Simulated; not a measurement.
Atomic calculation for Bh

- system: a free Bh atom in the configuration [Rn] 5f14 6d3 7s2 7p2 (high spin).
- method: scalar-relativistic Kohn-Sham, PBE, spin-polarised, spherical densities, point nucleus (the in-house radial solver)

**The program's output**
```
1s      1   1.0000       -6276.84934609
2s      1   1.0000       -1249.93317797
2p      1   3.0000        -963.29672557
3s      1   1.0000        -330.47903278
3p      1   3.0000        -253.58616316
3d      1   5.0000        -203.36682397
4s      1   1.0000         -91.88845639
4p      1   3.0000         -67.01464591
4d      1   5.0000         -47.87922538
4f      1   7.0000         -29.43308272
5s      1   1.0000         -22.72903367
5p      1   3.0000         -14.59739254
5d      1   5.0000          -7.80475309
5f      1   7.0000          -1.58449576
6s      1   1.0000          -3.87592210
6p      1   3.0000          -1.86668216
6d      1   3.0000          -0.37290962
7s      1   1.0000          -0.42954147
7p      1   2.0000          -0.12894757
1s      2   1.0000       -6276.84906200
2s      2   1.0000       -1249.93016223
2p      2   3.0000        -963.29384832
3s      2   1.0000        -330.47793758
3p      2   3.0000        -253.58504459
3d      2   5.0000        -203.36475193
4s      2   1.0000         -91.88588122
4p      2   3.0000         -67.01231198
4d      2   5.0000         -47.87645309
4f      2   7.0000         -29.43046503
5s      2   1.0000         -22.72277540
5p      2   3.0000         -14.59208233
5d      2   5.0000          -7.79938311
5f      2   7.0000          -1.57007422
6s      2   1.0000          -3.84678924
6p      2   3.0000          -1.81152849
6d      2   0.0000          -0.29335338
7s      2   1.0000          -0.35009573
7p      2   0.0000          -0.06895086
Etot -41568.89081827879
Ekin 53655.97070237808
Encl -109580.90387991225
Eh 14982.22091526791
Exc -626.1785560125369
err 1.9704137718183986e-08
it 14
```

**Orbitals**

| orbital | occupation | energy (eV) | ⟨r⟩ (bohr) | outer maximum (bohr) |
| --- | --- | --- | --- | --- |
| 1s up | 1 | −170801.8 | 0.01062 | 0.00588 |
| 1s down | 1 | −170801.8 | 0.01062 | 0.00588 |
| 2s up | 1 | −34012.4 | 0.04463 | 0.0373 |
| 2s down | 1 | −34012.3 | 0.04463 | 0.0373 |
| 2p up | 3 | −26212.6 | 0.04412 | 0.0339 |
| 2p down | 3 | −26212.6 | 0.04412 | 0.0339 |
| 3s up | 1 | −8992.8 | 0.1161 | 0.107 |
| 3s down | 1 | −8992.8 | 0.1161 | 0.107 |
| 3p up | 3 | −6900.4 | 0.1247 | 0.115 |
| 3p down | 3 | −6900.4 | 0.1247 | 0.115 |
| 3d up | 5 | −5533.9 | 0.1146 | 0.0947 |
| 3d down | 5 | −5533.8 | 0.1146 | 0.0947 |
| 4s up | 1 | −2500.4 | 0.2482 | 0.238 |
| 4s down | 1 | −2500.3 | 0.2482 | 0.238 |
| 4p up | 3 | −1823.6 | 0.2758 | 0.263 |
| 4p down | 3 | −1823.5 | 0.2758 | 0.263 |
| 4d up | 5 | −1302.9 | 0.2847 | 0.266 |
| 4d down | 5 | −1302.8 | 0.2847 | 0.266 |
| 4f up | 7 | −800.915 | 0.2720 | 0.225 |
| 4f down | 7 | −800.844 | 0.2720 | 0.225 |
| 5s up | 1 | −618.489 | 0.4952 | 0.478 |
| 5s down | 1 | −618.318 | 0.4952 | 0.478 |
| 5p up | 3 | −397.215 | 0.5697 | 0.543 |
| 5p down | 3 | −397.071 | 0.5697 | 0.543 |
| 5d up | 5 | −212.378 | 0.6492 | 0.600 |
| 5d down | 5 | −212.232 | 0.6490 | 0.600 |
| 6s up | 1 | −105.469 | 1.049 | 0.973 |
| 6s down | 1 | −104.676 | 1.044 | 0.971 |
| 6p up | 3 | −50.795 | 1.323 | 1.19 |
| 6p down | 3 | −49.294 | 1.314 | 1.18 |
| 5f up | 7 | −43.116 | 0.8307 | 0.686 |
| 5f down | 7 | −42.724 | 0.8259 | 0.686 |
| 7s up | 1 | −11.688 | 2.653 | 2.32 |
| 6d up | 3 | −10.147 | 2.003 | 1.61 |
| 7s down | 1 | −9.527 | 2.691 | 2.33 |
| 6d down | 0 | −7.983 | 2.005 | 1.60 |
| 7p up | 2 | −3.509 | 3.967 | 3.32 |
| 7p down | 0 | −1.876 | 4.239 | 3.44 |

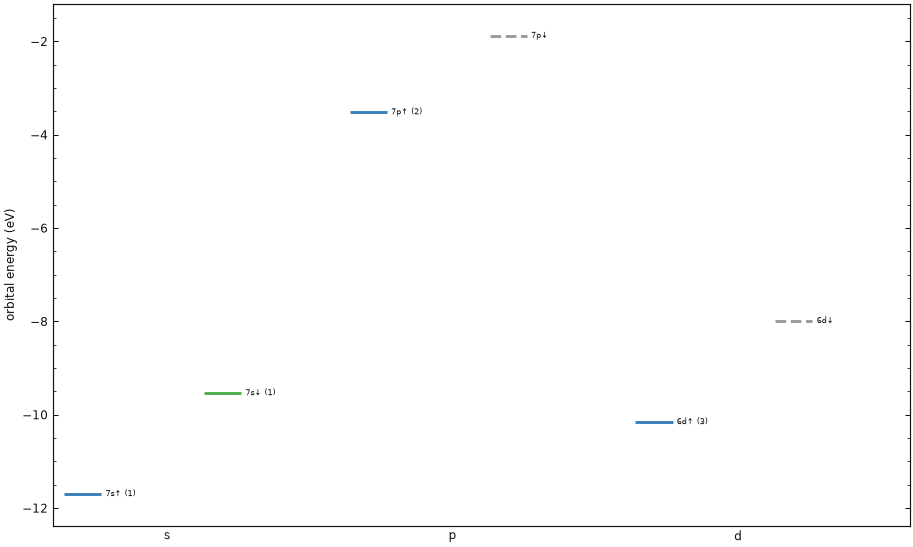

*The outer levels are drawn by angular momentum (occupations in brackets, up spins at the left of each column and down spins at the right, empty levels dashed).*

The highest occupied level is 7p up at −3.51 eV. From the top down the occupied levels run 7p up (−3.51 eV), 7s down (−9.53 eV), 6d up (−10.1 eV), 7s up (−11.7 eV). The lowest empty level drawn is 6d down at −7.98 eV. The largest exchange splitting (down less up) among the shells drawn in both spins is that of 6d, 2.16 eV. The order isn't aufbau: the empty 6d down level lies under the highest occupied one.

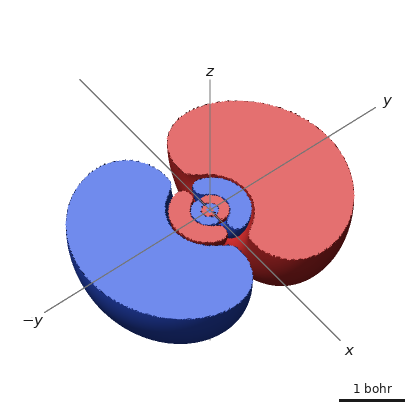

*The 6p(y) orbital of down spin. The surface of constant |ψ| that holds about 95 % of the electron is drawn, red where ψ is positive and blue where it is negative, with the half in front of the xy plane cut away and the cut face painted. The radial function comes from the spherical calculation and is multiplied by a real spherical harmonic; the overall sign is chosen so that the largest lobe of P(r) is positive; at the scalar-relativistic level it is the large component.*

It has the nodal plane xz and 4 radial nodes, at r = 0.0484, 0.137, 0.308 and 0.670 bohr; only the outer 3 can be made out at this scale. The outermost maximum of P² lies at 1.18 bohr, ⟨r⟩ = 1.31 bohr, 90 % of the charge lies within 1.88 bohr, and the eigenvalue is −49.3 eV, with 3 electrons in the shell for this spin.

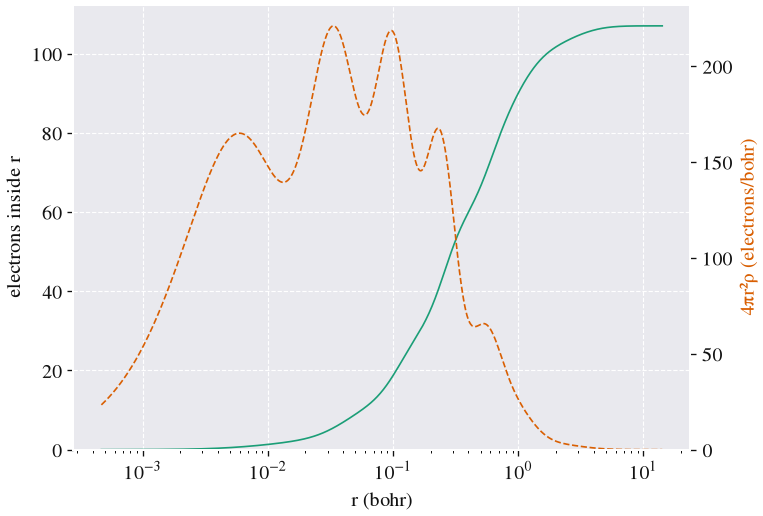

*The number of electrons inside radius r (solid) and the radial density 4πr²ρ (dashed).*

The count levels off at 107 electrons. Half of them lie within 0.322 bohr, 90 % within 1.32 bohr and 99 % within 4.02 bohr. The radial density has minima at 0.0133, 0.0594, 0.165 and 0.446 bohr, where the count stands at 1.8, 10.6, 30.2 and 62.9; these part the shells that the density resolves.

**Input**
```
Z 107
configuration [Rn] 5f14 6d3 7s2 7p2
relativity scalar-relativistic
functional pbe,pbe
spin polarised
nucleus point
c 137.035999084
```

Energies in input and log are in hartree, lengths in bohr.

Launched within a batch (the task file carries these settings):
```bash
python <driver script> task.json out
```

**Summary**

- outcome: converged
- total energy: −41568.8908 hartree
- kinetic energy: 53655.9707 hartree
- electron–nucleus energy: −109580.9039 hartree
- Hartree energy: 14982.2209 hartree
- exchange–correlation energy: −626.178556 hartree
- radius at density 0.001 e/bohr³: 5.20 bohr
- SCF iterations: 14
- hardware: 1 CPU thread, shared host

Timing: the run behind this took 0.47 s of wall time on one thread (processor not recorded).
